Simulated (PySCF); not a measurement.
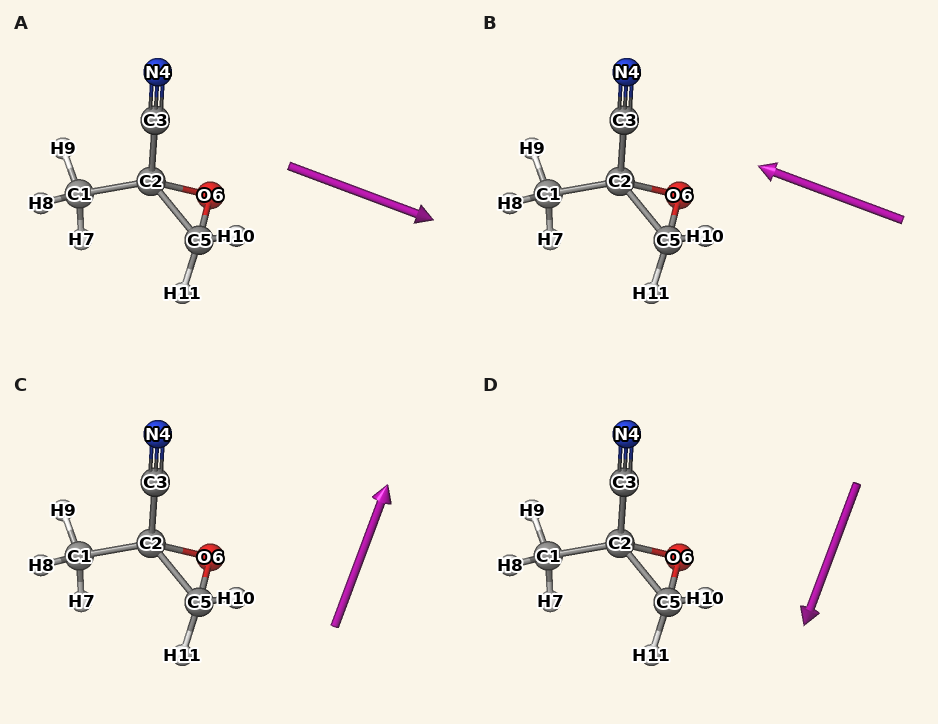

The same molecule four times, each with an arrow. The computed structure is the end point of a GFN2-xTB optimisation. No frequency run is at hand to confirm it as a minimum. Level of theory: CAM-B3LYP/def2-SVPD, gas phase (PySCF 2.14.0).

**Which arrow points along the dipole moment, from the negative to the positive end?**

D. The dipole moment is 4.00 D; it points from the side of N4 to the side of H7, H11 (the outermost atoms at the two ends).

Time and hardware: the TDDFT CAM-B3LYP/def2-SVPD run behind this (11 atoms in its input) took 21 s (wall time) on one thread of Intel Xeon Platinum 8375C, with a peak memory of 0.72 GiB. The host was shared with other jobs.
